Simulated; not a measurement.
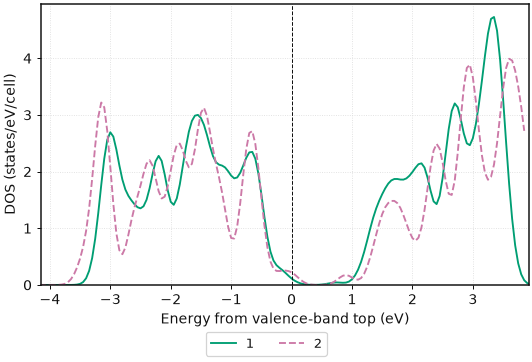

Total densities of states of Bi (slab), 2 atoms in the cell, buckled honeycomb monolayer type, uniaxial (x) strain +3.0%, by two methods on the same cell. The curves are built from the levels of the k mesh with Gaussians 0.3 eV wide, which also blur the band edges. Each is counted from its own valence-band top.

Which curve is which? The methods: r2SCAN, HSE06.

1 is r2SCAN; 2 is HSE06. r2SCAN gives a gap of 0.74 eV and HSE06 gives a gap of 0.90 eV.

The meshes differ, so part of the difference in shape comes from the coarser one.

Settings. r2SCAN: DFT, r2SCAN, plane waves, PAW, no spin polarisation, 12×12×1 k mesh, 500 eV cutoff. HSE06: DFT, HSE06, plane waves, PAW, no spin polarisation, 6×6×1 k mesh, 420 eV cutoff.

Spin-orbit coupling is left out, which matters for Bi.

Time and hardware: of two timed runs behind this (inputs of 2 atoms), the shorter took 24 s of wall time and the longer 34 s, on 2 threads of AMD EPYC 7R13 (Zen 3), plus one NVIDIA H100 GPU for one of the runs. The hosts were shared with other jobs. The program was a development build.
